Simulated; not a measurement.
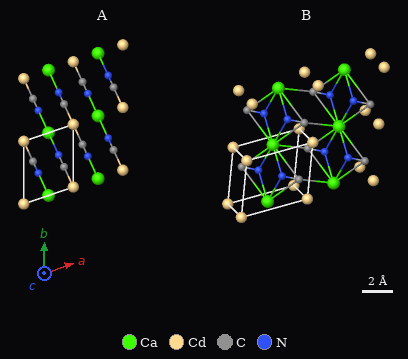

Two geometries of solid CaCdC$_{2}$N$_{2}$ (a generated structure, set up in P-1) (coarse preliminary run), drawn at one scale. One is the start of a relaxation, the other its converged end. Style: ball-and-stick. Shown: the cell of the calculation, repeated 2 × 2 × 1 with one cell outlined, along the c axis.

Method: DFT PBE, scalar-relativistic, plane waves, PAW. (plane-wave cutoff 420 eV; k-point mesh 6 × 4 × 2; occupations gaussian; smearing width 0.1 eV; no spin polarisation; cell and atoms relaxed; force threshold 0.04 eV/Å; at most 70 steps)

Question: Which of the two is the end point?

Answer: Structure B is the relaxed one. The energy falls by 511 meV per atom in 39 accepted moves (47 points after the start). Largest force component: 1.2 eV/Å at the start, 0.021 eV/Å at the end. Pressure: 5.42 GPa at the start and 0.08 GPa at the end. The line search rejected the trial steps at points 8, 20, 23, 29, 36 of the run. At 3 points the geometry stayed and the basis and grid were re-selected for the new cell (energy shift of 23.8 meV per atom at most each time). The largest moves relative to the cell, 1.81 Å, are those of C atoms. Largest moves by element: C 1.81 Å, N 1.09 Å. Ca and Cd stay in place. Cell: a 3.604 → 4.744 Å (+31.6 %), b 4.363 → 3.926 Å (−10.0 %), c 8.138 → 9.799 Å (+20.4 %), α 80.4° → 89.4°, β 85.1° → 78.7°, γ 70.7° → 68.5°. Volume +39.6 %. Among the contacts that change: C–Cd 2.001 → 3.853 Å, Ca–N 3.585 → 2.516 Å, C–Ca 3.596 → 2.591 Å, C–Ca 3.679 → 3.075 Å. Bonds break, among them: C–Cd (2.00 → 3.85 Å). Among the angles between lasting bonds that change: Ca–N–C 180.0° → 116.3°. The space group stays P-1 (No. 2).

The PBE cell relaxation behind this (6 atoms in its input) needed 15 min of wall time on one thread of AMD EPYC (Zen 3), with a peak memory of 0.5 GiB. Launch command: `dft run input.yaml --threads 1 --pin off --max-ram 2560MiB --backend cpu --events-out ev --progress --plain --runs-dir out`. The host was shared, and the program was a development build.
